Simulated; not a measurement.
**Single-point calculation, with input and output: C2H4F2**

The run: single-point calculation of C2H4F2, SMILES FCCF. Method and program: MP2/cc-pVDZ, RHF.

The geometry comes from this level: PBE0-D4/def2-TZVP.

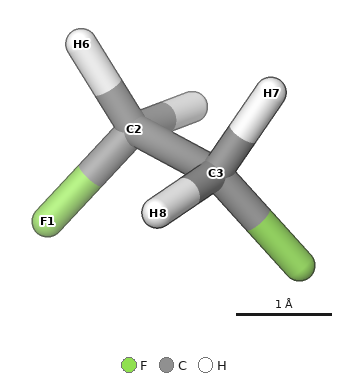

*The structure as given in the input (stick view, seen at a tilt; atoms are numbered from 1 in the order of the input).*

Bond lengths as drawn: C–C 1.50 Å, C–F 1.38 Å and C–H 1.09 to 1.10 Å.

Input:
```yaml
crystal:
  periodic: [false, false, false]
  atoms:
    - symbol: F
      position_ang: [-1.312370, 0.775570, 0.874010]
    - symbol: C
      position_ang: [-0.115750, 0.716060, 0.193200]
    - symbol: C
      position_ang: [0.217900, -0.696080, -0.177380]
    - symbol: F
      position_ang: [-0.618130, -1.153280, -1.172850]
    - symbol: H
      position_ang: [-0.201180, 1.337840, -0.702830]
    - symbol: H
      position_ang: [0.670250, 1.117960, 0.841860]
    - symbol: H
      position_ang: [1.248900, -0.742470, -0.544780]
    - symbol: H
      position_ang: [0.110390, -1.355610, 0.688780]
basis:
  gaussian:
    orbitals: cc-pVDZ
    fitting: {mean_field: def2-universal-jkfit, correlation: cc-pV5Z-rifit.json}
correlation:
  method: mp2
```

Run on 1 thread of Intel Xeon (Granite Rapids), 64 GiB of memory available, shared host.

Run as:
```bash
dft run molecule.yaml --threads 1 --pin off --max-ram 3480MiB --events-out events.jsonl --progress --plain --runs-dir runs
```

The program's output:
```
Functional definition: HF
  name "HF"
  exchange = exact_x
  correlation = 0
376 factors; integrals over basis functions are off by at most 2.4e-1 eV
1136 factors; integrals over basis functions are off by at most 8.2e-4 eV
mean field evaluation 1: about -7534.0953 eV, gradient 2.8e1 eV
mean field evaluation 2: about -7535.5851 eV, gradient 1.4e1 eV
mean field evaluation 4: about -7535.9194 eV, gradient 3.6e-1 eV
mean field -7535.92010250 eV, -276.9399557369 hartree, gradient 8.6e-7 eV, S^2 0.000000; 0 other end points of the search recorded, 0 dependent functions left out
4 core orbitals not correlated: weight in the atoms' cores, before any rotation towards them, 1.000 or more for the frozen orbitals, at most 0.000 for the correlated occupied ones
reference -7535.92010250 eV, -276.9399557369 hartree; 13, 13 occupied and 59, 59 virtual orbitals, 1136 factors
second order -17.66268561 eV of doubles, -0.00000000 eV of singles
Total energy: -7553.58278811 eV, -277.5890474608 hartree
```

Summary:

- outcome: converged
- total energy: −277.589047 hartree
- SCF energy: −276.939956 hartree
- MP2 energy: −277.589047 hartree
- correlation energy: −0.649092 hartree
- basis functions: 76
- SCF solution under orbital rotations: stable
- peak memory: 0.12 GiB

The run behind this (8 atoms in its input) took 0.32 s of wall time on one thread of Intel Xeon 6975P-C (Granite Rapids). The machine was shared, and the program was a development build.
